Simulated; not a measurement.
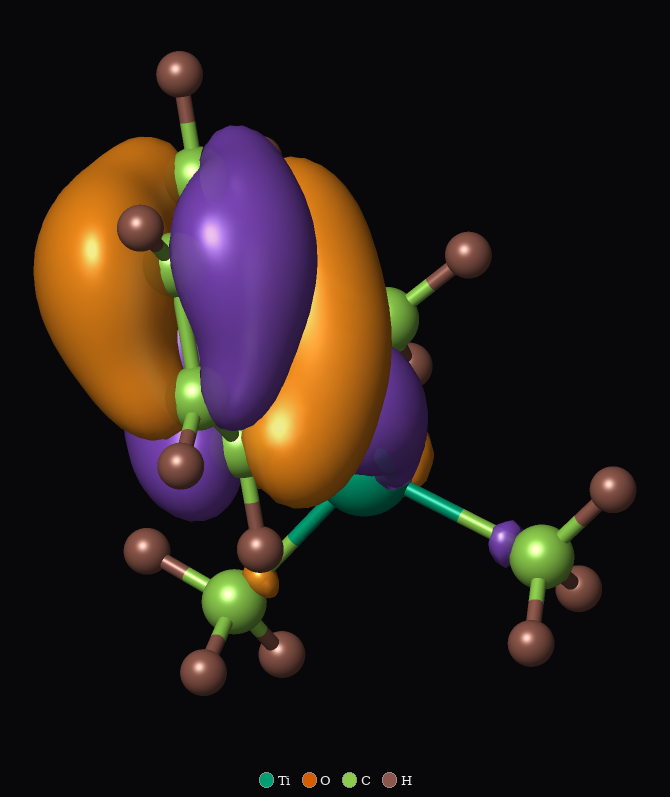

C₉H₁₄OTi (Ti(OPh)Me3). One frontier orbital at ±0.1 Å⁻³ᐟ² (orange and purple are the two phases), seen at an oblique angle.

Geometry: r2SCAN-D4/def2-SVP.

Level of theory: RKS PBE0-D4/def2-TZVP.

```xyz
25

Ti    0.9197   -0.0597   -1.5052
O     0.0192    0.0107    0.0326
C    -0.6860    0.0549    1.1749
C    -0.0173    0.0654    2.4100
C    -0.7568    0.1110    3.5933
C    -2.1554    0.1459    3.5582
C    -2.8148    0.1346    2.3238
C    -2.0897    0.0892    1.1319
H     1.0757    0.0375    2.4189
H    -0.2328    0.1195    4.5540
H    -2.7288    0.1816    4.4885
H    -3.9082    0.1615    2.2865
H    -2.5889    0.0794    0.1591
C     2.9555   -0.0850   -1.1598
H     3.4563    0.0116   -2.1428
H     3.2591   -1.0421   -0.6990
H     3.2812    0.7462   -0.5100
C     0.4672    1.5821   -2.6703
H     0.8566    1.4025   -3.6901
H     0.9576    2.4812   -2.2541
H    -0.6205    1.7623   -2.7261
C     0.4043   -1.7660   -2.5443
H    -0.6590   -1.7308   -2.8441
H     0.5738   -2.6702   -1.9321
H     1.0321   -1.8231   -3.4539
```

**Which orbital is it: HOMO or LUMO?**

The HOMO, at −6.63 eV. It lies mainly on C6 (about 20 %), C3 (about 20 %), O2 (about 15 %), C8 (about 10 %), C4 (about 10 %) and C5 (about 5 %).

Run time: the PBE0-D4/def2-TZVP single point behind this (25 atoms in its input) took 26 s of wall time on 4 threads of Intel Xeon Platinum 8259CL. Command: `dft run in.yaml --threads 4 --pin off --events-out ev --progress --plain --max-ram 6963MiB`. The host was shared, so the time is rough. The program was a development build.
